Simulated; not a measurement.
# The band structure of 1T-CrSeTe monolayer by spin

1T-CrSeTe monolayer, a = 3.499 Å in the plane. Computed with PBE (a plane-wave cutoff of 420 eV and 18 × 18 × 1 k-points). The cell of 3 atoms carries a moment of 2.45 μB. Zero is the Fermi level, the same for both spins.

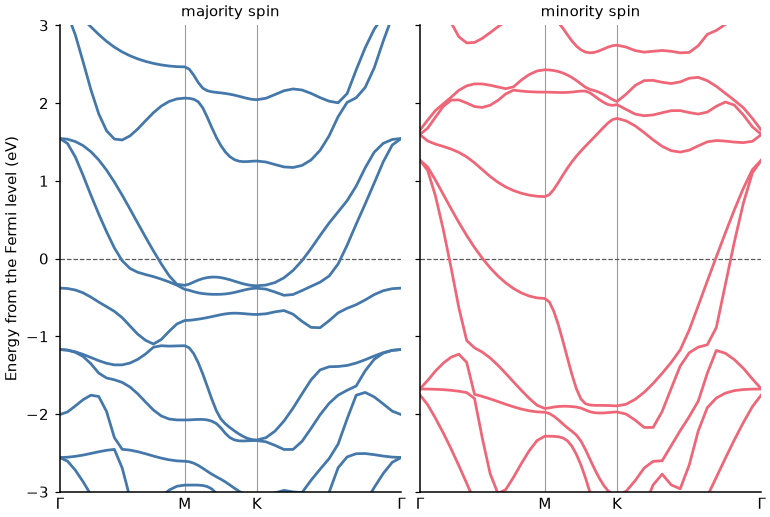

Two majority bands cross the Fermi level. Two minority bands cross the Fermi level. The bands are those of this one magnetic state; whether another order of the moments lies lower isn't tested here. Spin–orbit coupling is left out.

Measured cost: 29 s on 2 threads of Intel Xeon 6975P-C (Granite Rapids), shared host (SCF, bands and DOS, PBE-D3(BJ), spin-polarised, CrTeSe, 3 atoms, k-mesh 18×18×1, cutoff 420 eV).
